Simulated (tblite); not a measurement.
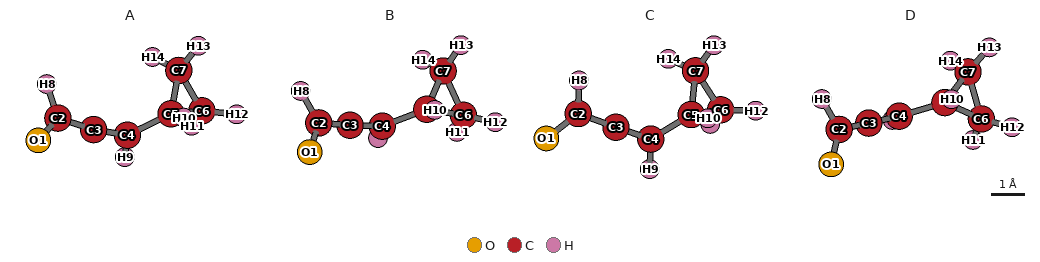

4 geometries from one relaxation of C6H7O (multiplicity 2), in shuffled order. Style: ball-and-stick. Shown at a tilt.

All numbers below come from GFN2-xTB geometry optimisation, gas phase in tblite 0.8.0. 

Put them in the order of the run, from the start to the converged end.

C, A, B, D. They are steps 0, 26, 67, 124, at +0.817 eV, +0.122 eV, +0.046 eV relative to the last. The atom that moves furthest after the best rigid fit is H9 (1.74 Å). Largest moves by element: H 1.74 Å, O 1.29 Å, C 0.82 Å. Some distances before and after: C2–C3 1.435 → 1.383 Å, C4–C5 1.449 → 1.484 Å, C2–H8 1.096 → 1.110 Å, C3–C4 1.302 → 1.288 Å. Among the angles between lasting bonds that change: O1–C2–C3 119.9° → 126.1°, C5–C4–H9 120.1° → 114.2°, C3–C4–C5 120.7° → 125.8°. Groups turn about C4–C5 by about 70°. The energy falls by 0.817 eV in 124 geometry steps.

Cost: the GFN2-xTB geometry optimisation behind this (14 atoms in its input) took 0.47 s (wall time) on one thread of Arm Neoverse V2, with a peak memory of 0.18 GiB. The host was shared with other jobs, which can slow a run.
